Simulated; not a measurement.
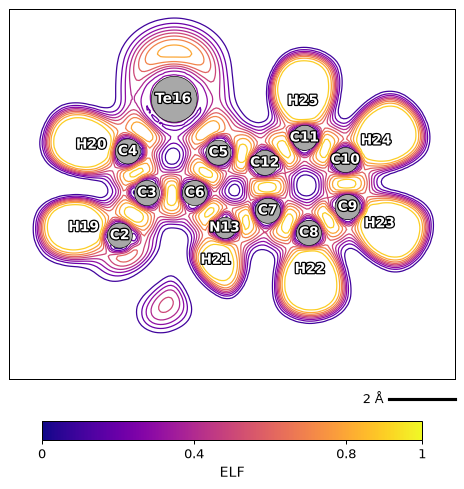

C$_{12}$H$_{9}$NO$_{2}$Te (SMILES O=C(O)Cc1c[te]c2c1[nH]c1ccccc12). Electron localisation function on the plane of atoms C12, C5 and Te16. Grey discs cover the atomic cores.

Geometry: PBE-D3(BJ)/def2-SVP; core potentials replace the inner electrons of Te.

The calculation used an electronic-structure code, isolated molecule in a Gaussian basis; Kohn-Sham density functional theory, functional PBE0.

Input file:

```
crystal:
  periodic: [false, false, false]
  atoms:
    - {symbol: C, position_ang: [-3.249629, 3.212071, 0.690913]}
    - {symbol: C, position_ang: [-1.951075, 3.433850, 1.450038]}
    - {symbol: C, position_ang: [-0.783133, 2.691773, 0.828764]}
    - {symbol: C, position_ang: [0.278471, 3.338293, 0.232330]}
    - {symbol: C, position_ang: [0.450179, 0.617850, 0.302100]}
    - {symbol: C, position_ang: [-0.681693, 1.255127, 0.841782]}
    - {symbol: C, position_ang: [-0.996722, -0.963236, 1.115002]}
    - {symbol: C, position_ang: [-1.507420, -2.236755, 1.418789]}
    - {symbol: C, position_ang: [-0.733325, -3.352126, 1.077652]}
    - {symbol: C, position_ang: [0.526553, -3.207207, 0.447508]}
    - {symbol: C, position_ang: [1.038297, -1.943232, 0.140197]}
    - {symbol: C, position_ang: [0.281163, -0.796689, 0.464616]}
    - {symbol: "N", position_ang: [-1.540666, 0.288377, 1.346417]}
    - {symbol: O, position_ang: [-3.709210, 3.929443, -0.169297]}
    - {symbol: O, position_ang: [-3.867730, 2.051458, 1.081294]}
    - {symbol: Te, position_ang: [1.776570, 2.039791, -0.457718]}
    - {symbol: H, position_ang: [-4.657986, 1.964371, 0.503270]}
    - {symbol: H, position_ang: [-2.090326, 3.103503, 2.501651]}
    - {symbol: H, position_ang: [-1.752664, 4.520245, 1.442798]}
    - {symbol: H, position_ang: [0.374755, 4.427589, 0.131990]}
    - {symbol: H, position_ang: [-2.505360, 0.483484, 1.620589]}
    - {symbol: H, position_ang: [-2.484135, -2.352016, 1.912600]}
    - {symbol: H, position_ang: [-1.111253, -4.359991, 1.306123]}
    - {symbol: H, position_ang: [1.109598, -4.105833, 0.196331]}
    - {symbol: H, position_ang: [2.017363, -1.838454, -0.351675]}
basis:
  gaussian: {orbitals: def2-SVP}
hamiltonian: {xc: {name: PBE0}}
output: {forces: true, orbitals: {seedname: orbitals}}
```

Command:

```sh
dft run input.yaml --threads 8 --pin off --max-ram 20880MiB --events-out events.jsonl --progress --plain --runs-dir runs
```

### Describe what can be read from this map.

- The plane passes through C, N, Te and H nuclei.
- C–C (1.38 Å): the ELF peaks at about 0.90 between the atoms, as expected for a covalent bond.
- C–N (1.38 Å): the ELF peaks at about 0.90 between the atoms, as expected for a covalent bond.
- C–Te (2.09 Å): the ELF peaks at about 0.90 between the atoms (localised, covalent bonding).
- C–C (1.43 Å): the ELF peaks at about 0.95 between the atoms: a covalent bond.
- The ELF also peaks beside Te16, away from the bonds: lone-pair regions.

The run behind this (25 atoms in its input) needed 15 s of wall time on 8 threads of Intel Xeon Platinum 8259CL (Skylake/Cascade Lake). The host was shared, so the time is rough. The program was a development build.
